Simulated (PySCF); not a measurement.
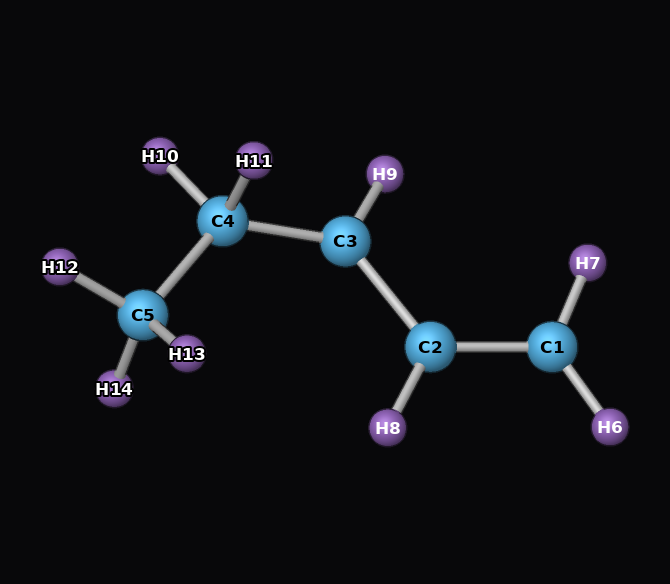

The questions are on isotropic NMR shieldings of the H atoms. State: charge +1, singlet. Geometry: a frame of a GFN2-xTB molecular-dynamics simulation, not a minimum. Method: GIAO PBE0/pcSseg-1 NMR shielding, non-relativistic, gas phase (PySCF 2.14.0).

> Which H atom is the most shielded (lowest chemical shift)?

H14 (29.86 ppm).

> Which H atom is the least shielded (highest chemical shift)?

H9 (20.77 ppm).

> How wide is the range of H shifts?

9.09 ppm.

List the isotropic NMR shieldings of the H atoms.

| atom | σ (ppm) |
| --- | --- |
| H6 | 22.47 |
| H7 | 23.26 |
| H8 | 23.05 |
| H9 | 20.77 |
| H10 | 25.59 |
| H11 | 28.22 |
| H12 | 28.94 |
| H13 | 29.51 |
| H14 | 29.86 |

The PBE0/pcSseg-1 NMR shielding run behind this (14 atoms in its input) needed 37 s (wall time) on one thread (processor not recorded).
